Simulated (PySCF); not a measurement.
# triplet C3H5N: levels of theory compared

We compute a comparison of 4 runs (U-revPBE/def2-SVPD, UBLYP/def2-SVPD, UPBE/def2-SVPD, USVWN5/def2-SVPD) of triplet C3H5N. Input form: a Python script.

The calculation is run with PySCF 2.14.0.

3 further runs of the same task are left out: 3 set aside as unsound or not needed.

**1. Starting point**

C3H5N has 9 atoms, charge 0, and is taken as a triplet. SMILES of the parent species: `CCC#N`. Geometry: relaxed at PBE0-D4/def2-TZVP. That shape belongs to the parent species and isn't relaxed for this state.

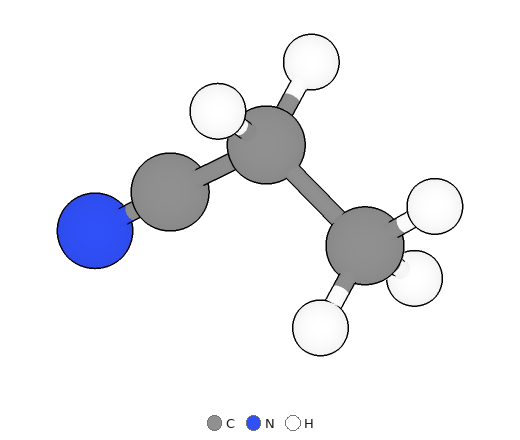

Viewed from a chosen angle; carbon grey, nitrogen blue, hydrogen white.

**2. A single-point energy at U-revPBE/def2-SVPD (run 1)**

File input.py:

```python
from pyscf import gto, dft

molecule = gto.Mole()
molecule.atom = '''
C   -0.406530   0.827960  -0.438170
C   -0.117130  -0.318420   0.526230
C    0.980750  -1.159530   0.075140
N    1.850440  -1.812720  -0.296990
H   -0.677880   0.448780  -1.424000
H   -1.233850   1.430130  -0.060230
H    0.466080   1.472300  -0.550620
H   -0.999220  -0.953050   0.650040
H    0.137320   0.064530   1.518590
'''
molecule.verbose = 3
molecule.spin = 2
molecule.max_memory = 1860
molecule.basis = 'def2-svpd'
molecule.build()

mf = dft.UKS(molecule, xc='revpbe')
mf.conv_tol = 1e-10
mf.grids.level = 5
mf.kernel()
if not mf.converged:
    mf = mf.newton().run(mf.mo_coeff, mf.mo_occ)

e_tot = mf.e_tot
print(f'total energy: {e_tot:.8f} hartree')
```

Run with:

```console
$ OMP_NUM_THREADS=1 python input.py
```

Output:

```text
WARN: HOMO -0.0574223598048165 >= LUMO -0.357983223670915

WARN: HOMO -0.0177633965539936 >= LUMO -0.207099266019233

WARN: HOMO -0.0477458325272626 >= LUMO -0.295534326350465

WARN: HOMO -0.0350254271255066 >= LUMO -0.281841858107449

WARN: HOMO -0.0585005354164245 >= LUMO -0.299824010133289

WARN: HOMO -0.054108432554445 >= LUMO -0.277068770270226

WARN: HOMO -0.0599715557625058 >= LUMO -0.264497484955946

WARN: HOMO -0.0613438557672139 >= LUMO -0.263286723986238

WARN: HOMO -0.0612517817996765 >= LUMO -0.262818531250977

WARN: HOMO -0.0614075790729092 >= LUMO -0.263055015591154

WARN: HOMO -0.0614062254723229 >= LUMO -0.26302644972495

WARN: HOMO -0.0614081901756998 >= LUMO -0.263011036113831

WARN: HOMO -0.0613890675630588 >= LUMO -0.262981151521009

WARN: HOMO -0.0613930638947675 >= LUMO -0.26298814021751

WARN: HOMO -0.061396461600471 >= LUMO -0.262991694776316

WARN: HOMO -0.0613934219390617 >= LUMO -0.262987663955579

WARN: HOMO -0.0613938934977574 >= LUMO -0.262988750887592

WARN: HOMO -0.0613939094593179 >= LUMO -0.262988788460479

WARN: HOMO -0.061393982837644 >= LUMO -0.262988862374996

WARN: HOMO -0.0613939254386953 >= LUMO -0.262988778443234

WARN: HOMO -0.0613941409180176 >= LUMO -0.262988964515573

WARN: HOMO -0.0613947217848381 >= LUMO -0.26298894061923

WARN: HOMO -0.0613966025663344 >= LUMO -0.262987291379039

WARN: HOMO -0.0613971827318487 >= LUMO -0.262986789188459

WARN: HOMO -0.0613949752010043 >= LUMO -0.262987861599171

WARN: HOMO -0.0613982841209153 >= LUMO -0.262987197945169

WARN: HOMO -0.0613970351109772 >= LUMO -0.262988241164526

WARN: HOMO -0.0613951905637231 >= LUMO -0.262990325407899

WARN: HOMO -0.0613964798074838 >= LUMO -0.262989730912441

WARN: HOMO -0.0613960460669976 >= LUMO -0.262989748849525

WARN: HOMO -0.0613953149830984 >= LUMO -0.262989652256242

converged SCF energy = -171.652564858598  <S^2> = 2.0049517  2S+1 = 3.0032993
total energy: -171.65256486 hartree
```

Wall time 2 min (1 thread of Arm Neoverse V1, shared host); peak memory 0.68 GiB.

**3. A single-point energy at UBLYP/def2-SVPD (run 2)**

File input.py:

```python
from pyscf import gto, dft

mol = gto.M(
    atom='''
C     -0.406530     0.827960    -0.438170
C     -0.117130    -0.318420     0.526230
C      0.980750    -1.159530     0.075140
N      1.850440    -1.812720    -0.296990
H     -0.677880     0.448780    -1.424000
H     -1.233850     1.430130    -0.060230
H      0.466080     1.472300    -0.550620
H     -0.999220    -0.953050     0.650040
H      0.137320     0.064530     1.518590
''',
    spin=2,
    basis='def2-svpd',
    verbose=4,
    max_memory=1860,
)

mf = dft.UKS(mol)
mf.xc = 'blyp'
mf.conv_tol = 1e-10
mf.grids.level = 5
mf.kernel()
if not mf.converged:
    mf = mf.newton().run(mf.mo_coeff, mf.mo_occ)

energy = mf.e_tot
print('Final energy', energy)
```

Run with:

```console
$ OMP_NUM_THREADS=1 python input.py
```

Output:

```text
PySCF version 2.14.0

[... 60 lines left out ...]
[... the frontier-level lines of each cycle are left out ...]
[... 11 lines left out ...]
[... 6 lines left out ...]
[... 11 lines left out ...]
[... 11 lines left out ...]
[... 11 lines left out ...]
[... 11 lines left out ...]
[... 5 lines left out ...]

cycle= 13 E= -171.623109501608  delta_E= -4.02e-09  |g|= 3.56e-05  |ddm|= 0.000524


cycle= 14 E= -171.623109502047  delta_E= -4.39e-10  |g|= 3.13e-05  |ddm|= 0.000257


cycle= 15 E= -171.623109502639  delta_E= -5.92e-10  |g|= 1.04e-05  |ddm|= 0.000111


cycle= 16 E= -171.623109502725  delta_E= -8.64e-11  |g|= 8.01e-06  |ddm|= 5.83e-05


Extra cycle  E= -171.623109502656  delta_E= 6.96e-11  |g|= 1.74e-05  |ddm|= 0.000146
converged SCF energy = -171.623109502656  <S^2> = 2.0040509  2S+1 = 3.0026994
Final energy -171.62310950265558
```

It took 69 s on 1 thread of Arm Neoverse V1, shared host; peak memory 0.68 GiB.

**4. The energy at UPBE/def2-SVPD (run 3)**

File calc.py:

```python
from pyscf import gto, dft

mol = gto.M(
    atom='''
C     -0.768230     1.564618    -0.828021
C     -0.221344    -0.601727     0.994431
C      1.853349    -2.191194     0.141994
N      3.496825    -3.425544    -0.561230
H     -1.281008     0.848071    -2.690970
H     -2.331639     2.702554    -0.113818
H      0.880764     2.782244    -1.040521
H     -1.888252    -1.801003     1.228398
H      0.259497     0.121944     2.869719
''',
    max_memory=1860,
    unit='bohr',
    spin=2,
    verbose=3,
    basis='def2-svpd',
)

mf = dft.UKS(mol)
mf.xc = 'pbe'
mf.conv_tol = 1e-10
mf.grids.level = 5
mf.kernel()
if not mf.converged:
    mf = mf.newton().run(mf.mo_coeff, mf.mo_occ)

e_final = mf.e_tot
print(f'total energy: {e_final:.8f} hartree')
```

Run with:

```console
$ OMP_NUM_THREADS=1 python calc.py
```

Output:

```text
WARN: HOMO -0.060190822188241 >= LUMO -0.359328636226404

WARN: HOMO -0.0198936790314059 >= LUMO -0.201923825756694

WARN: HOMO -0.048925908518346 >= LUMO -0.296578921902588

WARN: HOMO -0.0373612583398657 >= LUMO -0.284242613333371

WARN: HOMO -0.0612456907413508 >= LUMO -0.304099056447071

WARN: HOMO -0.0566930285824068 >= LUMO -0.282224731042139

WARN: HOMO -0.0621233263219714 >= LUMO -0.270948432906663

WARN: HOMO -0.0634000771206518 >= LUMO -0.269981056419774

WARN: HOMO -0.063199126544085 >= LUMO -0.269367875131195

WARN: HOMO -0.0632917484266815 >= LUMO -0.269544450812194

WARN: HOMO -0.0632810152231307 >= LUMO -0.269489156808732

WARN: HOMO -0.0632844668537866 >= LUMO -0.269473109112296

WARN: HOMO -0.0632723425120987 >= LUMO -0.269454127582617

WARN: HOMO -0.0632755316861742 >= LUMO -0.269458912874498

WARN: HOMO -0.0632788105646487 >= LUMO -0.269463319909784

WARN: HOMO -0.0632754748258106 >= LUMO -0.269459059259964

WARN: HOMO -0.0632759796723703 >= LUMO -0.269460117253007

WARN: HOMO -0.0632760071334162 >= LUMO -0.269460124693449

converged SCF energy = -171.472253745872  <S^2> = 2.0045231  2S+1 = 3.0030139
total energy: -171.47225375 hartree
```

Wall time 71 s (1 thread of Arm Neoverse V1, shared host); peak memory 0.68 GiB.

**5. The energy at USVWN5/def2-SVPD (run 4)**

File calc.py:

```python
from pyscf import gto, dft

molecule = gto.Mole()
molecule.atom = '''
C     -0.768230     1.564618    -0.828021
C     -0.221344    -0.601727     0.994431
C      1.853349    -2.191194     0.141994
N      3.496825    -3.425544    -0.561230
H     -1.281008     0.848071    -2.690970
H     -2.331639     2.702554    -0.113818
H      0.880764     2.782244    -1.040521
H     -1.888252    -1.801003     1.228398
H      0.259497     0.121944     2.869719
'''
molecule.unit = 'bohr'
molecule.max_memory = 1860
molecule.basis = 'def2-svpd'
molecule.spin = 2
molecule.verbose = 3
molecule.build()

ks = dft.UKS(molecule)
ks.xc = 'svwn'
ks.conv_tol = 1e-10
ks.grids.level = 5
ks.kernel()
if not ks.converged:
    ks = ks.newton().run(ks.mo_coeff, ks.mo_occ)

energy = ks.e_tot
print('E(%s) = %.9f' % ('SVWN5', energy))
```

Run with:

```console
$ OMP_NUM_THREADS=1 python calc.py
```

Output:

```text
WARN: HOMO -0.0653581690151341 >= LUMO -0.360656298170546

WARN: HOMO -0.0233450746214587 >= LUMO -0.184611482742509

WARN: HOMO -0.0499142787973099 >= LUMO -0.297613931606536

WARN: HOMO -0.0417072547214752 >= LUMO -0.291701234798827

WARN: HOMO -0.0652136935635661 >= LUMO -0.315144518299484

WARN: HOMO -0.0549984330972313 >= LUMO -0.302782788166919

WARN: HOMO -0.0554911486987928 >= LUMO -0.296655670395474

WARN: HOMO -0.0599857776552599 >= LUMO -0.295095635280483

WARN: HOMO -0.0628825780037419 >= LUMO -0.294335538774681

WARN: HOMO -0.0630356161597012 >= LUMO -0.293490035370442

WARN: HOMO -0.0633795138438167 >= LUMO -0.293772050157317

WARN: HOMO -0.0633164785329052 >= LUMO -0.293759338497983

WARN: HOMO -0.0633292704526811 >= LUMO -0.293761894138247

WARN: HOMO -0.0633212883105339 >= LUMO -0.293752243925371

WARN: HOMO -0.063323724502796 >= LUMO -0.29375360858779

WARN: HOMO -0.0633230523369681 >= LUMO -0.293752528096548

WARN: HOMO -0.0633247455453727 >= LUMO -0.293754668933997

WARN: HOMO -0.0633266968940873 >= LUMO -0.293755387385513

WARN: HOMO -0.0633345926966968 >= LUMO -0.293753457814526

WARN: HOMO -0.0633449186266368 >= LUMO -0.293748806377084

WARN: HOMO -0.0633430934245429 >= LUMO -0.29374893136059

WARN: HOMO -0.0633379430605605 >= LUMO -0.293756878616896

WARN: HOMO -0.0633325529875335 >= LUMO -0.293759069794548

WARN: HOMO -0.0633310816253116 >= LUMO -0.293759712765599

WARN: HOMO -0.0633300728903374 >= LUMO -0.293759223564571

converged SCF energy = -170.138269044798  <S^2> = 2.002843  2S+1 = 3.0018947
E(SVWN5) = -170.138269045
```

Wall time 68 s (1 thread of Arm Neoverse V1, shared host); peak memory 0.47 GiB.

**6. Overview of the runs**

```tsv
run	level	energy (Eh)	dipole moment (D)	HOMO energy (eV)	⟨S²⟩	wall time
1	U-revPBE/def2-SVPD	-171.652565	2.73	-1.67	2.005	2 min
2	UBLYP/def2-SVPD	-171.623110	2.70	-1.60	2.004	69 s
3	UPBE/def2-SVPD	-171.472254	2.75	-1.72	2.005	71 s
4	USVWN5/def2-SVPD	-170.138269	2.88	-1.72	2.003	68 s
```

**7. Results**

| quantity | value |
| --- | --- |
| run 4: total energy | -170.13827 Eh |
| run 4: dipole moment | 2.88 D |
| run 4: HOMO energy (highest over α and β) | -1.72 eV |
| run 4: ⟨S²⟩ | 2.003 |

The dipole moment (its size) runs from 2.70 D (UBLYP/def2-SVPD) to 2.88 D (USVWN5/def2-SVPD). Totals of different functionals can't be ranked against each other. All runs together took 5.5 min, the longest 2 min.
